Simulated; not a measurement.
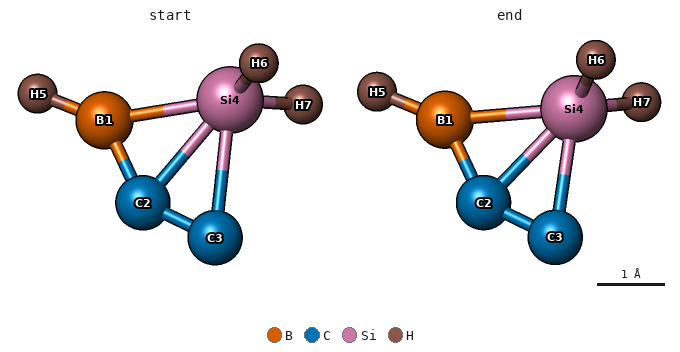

The structure of C₂H₃BSi before (left) and after (right) a relaxation, at one scale.

Style: ball-and-stick. Shown at a tilt.

Level of theory: RKS PBE0-D4/def2-TZVP. (force threshold 0.005 eV/Å; at most 200 steps)

Q: Describe what moved and what it gained.

A: The atom that moves furthest after the best rigid fit is Si4 (0.16 Å). Largest moves by element: Si 0.16 Å, H 0.07 Å, B 0.01 Å, C 0.01 Å. Among the contacts that change: C3–Si4 2.142 → 2.003 Å, C2–Si4 2.026 → 1.957 Å, B1–Si4 1.969 → 2.016 Å, B1–H5 1.158 → 1.181 Å. Among the angles between lasting bonds that change: C3–Si4–H6 101.1° → 108.9°, B1–Si4–H6 123.6° → 118.3°, C2–B1–Si4 70.6° → 66.2°. Over 6 geometry steps the energy falls by 3.09 kcal/mol. The largest force component goes from 0.78 to 0.0021 eV/Å. Cost: 23 s on 2 threads of Arm Neoverse V1, with other jobs on the host.
